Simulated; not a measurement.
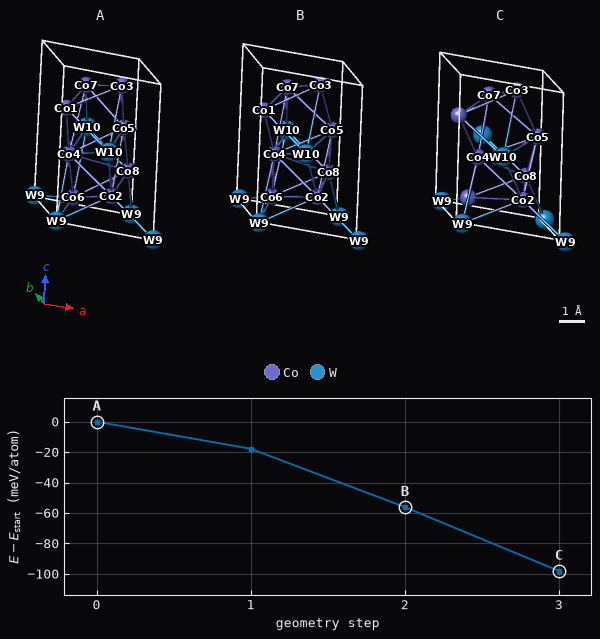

Frames of a relaxation of solid Co4W (a generated structure, set up in P1) (coarse preliminary run), marked on the history of the run. The picture is a ball-and-stick view of the cell of the calculation, seen slightly off an axis.

Level of theory: DFT PBE, scalar-relativistic, plane waves, PAW. Set-up: plane-wave cutoff 420 eV; k-point mesh 6 × 6 × 4; occupations gaussian; smearing width 0.2 eV; collinear spin; cell and atoms relaxed; force threshold 0.025 eV/Å; at most 60 steps.

What happens along the run?

The run was cut off at its time limit before the relaxation converged, so the last structure is only a point on the way. The largest move relative to the cell is that of Co5, 0.42 Å roughly along [3 1 0]. By element the largest moves are Co 0.42 Å, W 0.29 Å. The drawn cell changes as follows: a 4.058 → 4.275 Å (+5.3 %), b 4.710 → 4.679 Å (−0.7 %), c 7.017 → 6.759 Å (−3.7 %), α 103.9° → 107.5°, β 91.7° → 92.4°, γ 114.9° → 111.8°; the volume changes by +0.9 %. Among the contacts that change: Co6–W9 2.842 → 3.555 Å, Co4–W10 2.862 → 3.550 Å, Co5–W10 2.829 → 3.292 Å, Co2–Co6 2.835 → 3.248 Å. The space group stays P1 (No. 1). The energy falls by 98.1 meV per atom in 3 geometry steps. The largest force component goes from 0.92 to 0.99 eV/Å. Pressure: 5.56 GPa at the start and −2.00 GPa at the end. The run took 9.3 min on 4 threads of Arm Neoverse V2, with other jobs on the host, peak memory 1.5 GiB. From step 0 to 2: Co5 moves most (0.23 Å), volume +2.0 %, energy −56.1 meV per atom. From step 2 to 3: Co5 moves most (0.18 Å), volume −1.1 %, energy −42.0 meV per atom.

```csv
step,"E − E(0), meV/atom","largest force component, eV/Å","pressure, GPa","volume, Å³/atom"
0,0.00,0.9209,5.56,11.681
1,-17.80,0.6631,1.35,11.850
2,-56.10,0.7743,-2.14,11.912
3,-98.09,0.9935,-2.00,11.783
```
